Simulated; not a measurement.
## ZnH$_{3}$ClO$_{3}$: nudged elastic band

The run: nudged elastic band of ZnH$_{3}$ClO$_{3}$. Method and program: RKS PBE/def2-SVP.

One setting was made poor on purpose. It belongs to a series of runs on one base structure; here: band between the two ends. Figures and captions count atoms from 1; the log counts them from 0 in places.

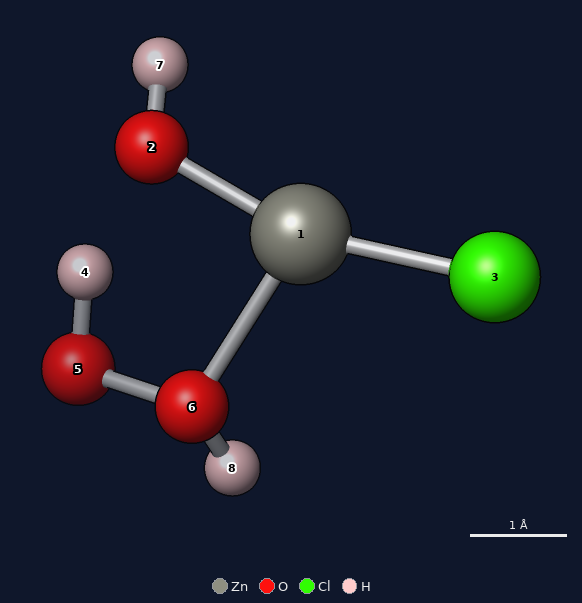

Fig. 1: The structure as given in the input (ball-and-stick view, seen at a tilt; atoms are numbered from 1 in the order of the input). Sticks mark near contacts.

## Input
```yaml
crystal:
  periodic: [false, false, false]
  atoms:
    - { symbol: Zn, position_ang: [-0.720672, 0.168689, -0.911597] }
    - { symbol: O, position_ang: [0.921911, -0.645242, -1.033885] }
    - { symbol: Cl, position_ang: [-2.523781, 1.181852, -1.401008] }
    - { symbol: H, position_ang: [1.17682, -0.533508, 0.545449] }
    - { symbol: O, position_ang: [0.879981, -0.370145, 1.514322] }
    - { symbol: O, position_ang: [-0.536565, -0.133343, 1.225303] }
    - { symbol: H, position_ang: [1.524388, -0.318314, -1.724001] }
    - { symbol: H, position_ang: [-0.722082, 0.650009, 1.785314] }
basis:
  gaussian: { orbitals: def2-SVP }
hamiltonian:
  xc: pbe
neb:
  order_check: false
  images: 3
  f_tol: 0.05
  max_iterations: 60
  climbing: true
  final_atoms:
    - { symbol: Zn, position_ang: [-0.62056189, 0.54940661, -0.4860665] }
    - { symbol: O, position_ang: [0.88686108, -0.87463162, -1.01274911] }
    - { symbol: Cl, position_ang: [-2.21878526, 1.1991404, -1.72648337] }
    - { symbol: H, position_ang: [1.25419525, -0.56244337, -0.12816561] }
    - { symbol: O, position_ang: [0.49869399, 0.60578422, 1.07575398] }
    - { symbol: O, position_ang: [-0.48080292, -0.41033163, 1.61018005] }
    - { symbol: H, position_ang: [1.53735874, -0.60715084, -1.69006345] }
    - { symbol: H, position_ang: [-0.85695898, 0.10022423, 2.35749102] }
  initial_path:
    images:
      - { positions_ang: [[-0.720672, 0.168689, -0.911597], [0.921911, -0.645242, -1.033885], [-2.523781, 1.181852, -1.401008], [1.17682, -0.533508, 0.545449], [0.879981, -0.370145, 1.514322], [-0.536565, -0.133343, 1.225303], [1.524388, -0.318314, -1.724001], [-0.722082, 0.650009, 1.785314]] }
      - { positions_ang: [[-0.62149243, 0.39233078, -0.92095586], [0.96240605, -0.80225455, -1.03531665], [-2.52055624, 1.17545584, -1.26617664], [1.10485902, -0.47600507, 0.33231473], [0.73901081, 0.03907456, 1.23368708], [-0.5923173, -0.16178977, 1.25361799], [1.68274981, -0.53749743, -1.58808008], [-0.75465972, 0.37068364, 1.99080644]] }
      - { positions_ang: [[-0.52231286, 0.61597256, -0.93031472], [1.00290109, -0.9592671, -1.03674831], [-2.51733147, 1.16905967, -1.13134528], [1.03289803, -0.41850214, 0.11918046], [0.59804062, 0.44829412, 0.95305215], [-0.6480696, -0.19023655, 1.28193297], [1.84111163, -0.75668087, -1.45215916], [-0.78723745, 0.09135829, 2.19629888]] }
      - { positions_ang: [[-0.57143738, 0.58268959, -0.70819061], [0.94488109, -0.91694936, -1.02474871], [-2.36805837, 1.18410004, -1.42891432], [1.14354664, -0.49047275, -0.00449258], [0.54836731, 0.52703917, 1.01440307], [-0.56443626, -0.30028409, 1.44605651], [1.68923518, -0.68191585, -1.57111131], [-0.82209821, 0.09579126, 2.27689495]] }
      - { positions_ang: [[-0.62056189, 0.54940661, -0.4860665], [0.88686108, -0.87463162, -1.01274911], [-2.21878526, 1.1991404, -1.72648337], [1.25419525, -0.56244337, -0.12816561], [0.49869399, 0.60578422, 1.07575398], [-0.48080292, -0.41033163, 1.61018005], [1.53735874, -0.60715084, -1.69006345], [-0.85695898, 0.10022423, 2.35749102]] }
```

Run as:
```bash
dft run input.yaml --threads 2 --pin off --max-ram 3072MiB --backend cpu --events-out ev --progress --plain --runs-dir out
```

## The program's output
```
Engine: dft, aarch64-unknown-linux-gnu
Functional definition: PBE
  parameter kappa = 0.804
  parameter beta = 0.06672455060314922
  exchange = pbe_x(kappa = kappa, mu = beta*pi^2/3)
  correlation = pbe_c(beta = beta)
1156 factors; their error is unknown
mean field evaluation 1: about -67087.1035 eV, gradient 7.9e1 eV
mean field evaluation 2: about -67004.8415 eV, gradient 2.0e2 eV
mean field evaluation 4: about -67096.9653 eV, gradient 1.9e1 eV
mean field evaluation 8: about -67097.5409 eV, gradient 2.8e-1 eV
mean field evaluation 16: about -67097.4863 eV, gradient 4.2e-4 eV
mean field -67097.48631452 eV, -2465.7871417489 hartree, gradient 6.2e-5 eV, S^2 0.000000; 0 other end points of the search recorded, 0 dependent functions left out
the calculation of the forces begins
reference -67097.48635751 eV, -2465.7871433286 hartree; 37, 37 occupied and 69, 69 virtual orbitals, 1156 factors
1156 factors; their error is unknown
mean field evaluation 32: about -67097.3449 eV, gradient 1.7e-3 eV
mean field -67097.34487387 eV, -2465.7819439009 hartree, gradient 5.4e-5 eV, S^2 0.000000; 0 other end points of the search recorded, 0 dependent functions left out
[... from here on the field's lines of each further geometry are left out, up to the last ...]
NEB iter   1: max|band force component| = 5.759e0 eV/Å  barrier→ = 0.9167 eV  barrier← = 0.7753 eV  Δτ_max = 0.2000 Å  (137 SCF iters)
NEB iter   2: max|band force component| = 2.428e0 eV/Å  barrier→ = 0.5465 eV  barrier← = 0.4051 eV  Δτ_max = 0.2000 Å  (93 SCF iters)
NEB iter   3: max|band force component| = 1.196e0 eV/Å  barrier→ = 0.3994 eV  barrier← = 0.2579 eV  Δτ_max = 0.2000 Å  (94 SCF iters)
NEB iter   4: max|band force component| = 8.541e-1 eV/Å  barrier→ = 0.2415 eV  barrier← = 0.1001 eV  Δτ_max = 0.0431 Å  (93 SCF iters)
NEB iter   5: max|band force component| = 2.486e-1 eV/Å  barrier→ = 0.2204 eV  barrier← = 0.0789 eV  CI = image 3  Δτ_max = 0.1793 Å  (86 SCF iters)
NEB iter   6: max|band force component| = 5.433e-1 eV/Å  barrier→ = 0.3147 eV  barrier← = 0.1733 eV  CI = image 3  Δτ_max = 0.0596 Å  (94 SCF iters)
NEB iter   7: max|band force component| = 2.575e-1 eV/Å  barrier→ = 0.2964 eV  barrier← = 0.1550 eV  CI = image 3  Δτ_max = 0.0528 Å  (88 SCF iters)
NEB iter   8: max|band force component| = 9.794e-2 eV/Å  barrier→ = 0.2931 eV  barrier← = 0.1517 eV  CI = image 3  Δτ_max = 0.0225 Å  (86 SCF iters)
the calculation of the forces begins
reference -67097.37424215 eV, -2465.7830231651 hartree; 37, 37 occupied and 69, 69 virtual orbitals, 1156 factors
1156 factors; their error is unknown
mean field evaluation 320: about -67097.1950 eV, gradient 1.9e-5 eV
mean field -67097.19501132 eV, -2465.7764365539 hartree, gradient 1.7e-5 eV, S^2 0.000000; 1 other end points of the search recorded, 0 dependent functions left out
the calculation of the forces begins
reference -67097.19505576 eV, -2465.7764381869 hartree; 37, 37 occupied and 69, 69 virtual orbitals, 1156 factors
NEB iter   9: max|band force component| = 3.801e-2 eV/Å  barrier→ = 0.2913 eV  barrier← = 0.1499 eV  CI = image 3  Δτ_max = 0.0000 Å  (173 SCF iters)
```

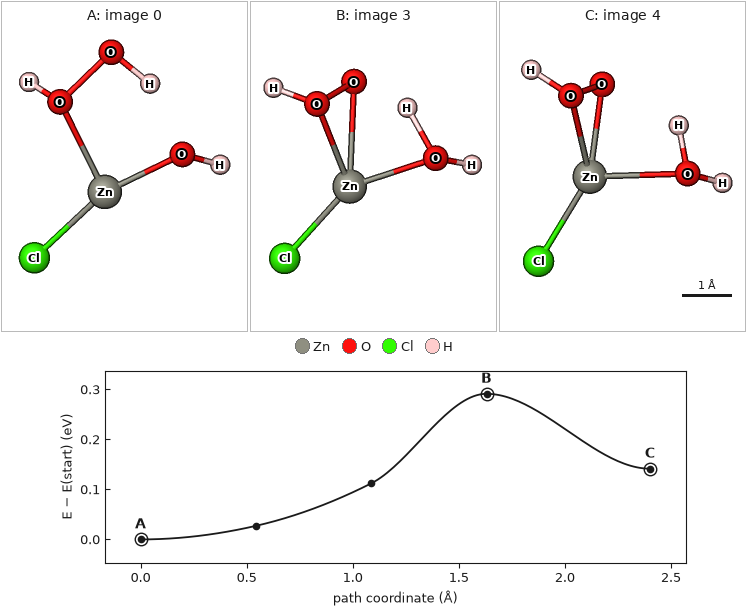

Fig. 2: Images of the last band (counted from 0; ball-and-stick, seen at a tilt) above the energy along the path; the line is a cubic interpolation that uses the forces. The highest image is number 3, 0.291 eV above the start and 0.150 eV above the end (the climbing image); the end lies 0.141 eV above the start. The path is 2.40 Å long. The band converged in 9 iterations.

```
Total energy: -67097.19505576 eV, -2465.7764381869 hartree
Atom 0 at    -0.629140     0.285342    -0.675733 Å, force     0.010099    -0.009839     0.028132 eV/Å
Atom 1 at     0.919050    -0.894972    -0.919647 Å, force     0.020517     0.007247    -0.025277 eV/Å
Atom 2 at    -2.341541     1.309513    -1.405959 Å, force     0.009449     0.002867    -0.016653 eV/Å
Atom 3 at     1.142291    -0.323620     0.127910 Å, force    -0.023037     0.015167     0.013870 eV/Å
Atom 4 at     0.697016     0.475193     1.010657 Å, force    -0.000543     0.001248    -0.006292 eV/Å
Atom 5 at    -0.458086    -0.408342     1.405155 Å, force    -0.010042     0.018759     0.031295 eV/Å
Atom 6 at     1.566031    -0.625433    -1.598681 Å, force    -0.025939    -0.007930     0.002978 eV/Å
Atom 7 at    -0.895620     0.182317     2.056195 Å, force     0.019497    -0.027519    -0.028052 eV/Å
Dipole moment:     0.338985    -0.044838     0.069088 e Å
this run last wrote the band of iteration 9 to [file]
```

## The last band as extended XYZ (Å, eV, eV/Å)
```
8
Properties=species:S:1:pos:R:3:forces:R:3 image=0 energy=-67097.48632
Zn   -0.7207    0.1687   -0.9116   -0.0048   0.0027  -0.0018
O     0.9219   -0.6452   -1.0339    0.0135  -0.0054   0.0025
Cl   -2.5238    1.1819   -1.4010    0.0031  -0.0015   0.0021
H     1.1768   -0.5335    0.5454   -0.0042   0.0031  -0.0026
O     0.8800   -0.3701    1.5143    0.0002  -0.0025   0.0000
O    -0.5366   -0.1333    1.2253   -0.0021   0.0087   0.0005
H     1.5244   -0.3183   -1.7240   -0.0067   0.0009  -0.0005
H    -0.7221    0.6500    1.7853    0.0009  -0.0059  -0.0003
8
Properties=species:S:1:pos:R:3:forces:R:3 image=1 energy=-67097.45919
Zn   -0.7056    0.1298   -0.8899   -0.0077  -0.0111  -0.0066
O     0.9093   -0.7439   -1.0237   -0.0017   0.0314  -0.0113
Cl   -2.4326    1.2840   -1.3430   -0.0196  -0.0204  -0.0033
H     1.2180   -0.3598    0.5109    0.0072  -0.0174   0.0271
O     0.9279   -0.0333    1.4410    0.0176  -0.0629   0.0306
O    -0.5138   -0.2473    1.2360   -0.0026   0.0322  -0.0097
H     1.4842   -0.4688   -1.7591   -0.0010   0.0123  -0.0066
H    -0.8873    0.4395    1.8278    0.0078   0.0358  -0.0201
8
Properties=species:S:1:pos:R:3:forces:R:3 image=2 energy=-67097.37420
Zn   -0.6686    0.1350   -0.8264   -0.0180  -0.0858  -0.0721
O     0.8995   -0.8498   -0.9946   -0.0292   0.0246  -0.0307
Cl   -2.3566    1.3187   -1.3422   -0.0091  -0.0014   0.0245
H     1.1876   -0.2309    0.4066    0.0152   0.0382   0.1218
O     0.8481    0.3125    1.2314    0.0556  -0.0772   0.1056
O    -0.4773   -0.3554    1.2994    0.0327   0.0623  -0.0363
H     1.4938   -0.5686   -1.7129   -0.0288   0.0116  -0.0545
H    -0.9265    0.2385    1.9385   -0.0184   0.0277  -0.0583
8
Properties=species:S:1:pos:R:3:forces:R:3 image=3 energy=-67097.19501
Zn   -0.6291    0.2853   -0.6757    0.0101  -0.0098   0.0281
O     0.9191   -0.8950   -0.9196    0.0205   0.0072  -0.0253
Cl   -2.3415    1.3095   -1.4060    0.0094   0.0029  -0.0167
H     1.1423   -0.3236    0.1279   -0.0230   0.0152   0.0139
O     0.6970    0.4752    1.0107   -0.0005   0.0012  -0.0063
O    -0.4581   -0.4083    1.4052   -0.0100   0.0188   0.0313
H     1.5660   -0.6254   -1.5987   -0.0259  -0.0079   0.0030
H    -0.8956    0.1823    2.0562    0.0195  -0.0275  -0.0281
8
Properties=species:S:1:pos:R:3:forces:R:3 image=4 energy=-67097.34487
Zn   -0.6206    0.5494   -0.4861   -0.0001  -0.0024   0.0063
O     0.8869   -0.8746   -1.0127   -0.0113  -0.0021   0.0036
Cl   -2.2188    1.1991   -1.7265   -0.0049   0.0021  -0.0060
H     1.2542   -0.5624   -0.1282    0.0018   0.0018  -0.0078
O     0.4987    0.6058    1.0758    0.0083   0.0076   0.0040
O    -0.4808   -0.4103    1.6102   -0.0024  -0.0140  -0.0002
H     1.5374   -0.6072   -1.6901    0.0094   0.0007   0.0010
H    -0.8570    0.1002    2.3575   -0.0007   0.0064  -0.0011
```

## Summary

```tsv
quantity	value
outcome	converged
highest image above the start	0.291 eV
highest image above the end	0.150 eV
hardware	2 threads of Arm Neoverse V1, 24 GiB of memory available, shared host
wall time	62 s (CPU time 2 min)
peak memory	0.15 GiB
```

## Remarks

A deliberately poor setting: few images. Whether the highest image is a saddle point, and of what order, was not checked.
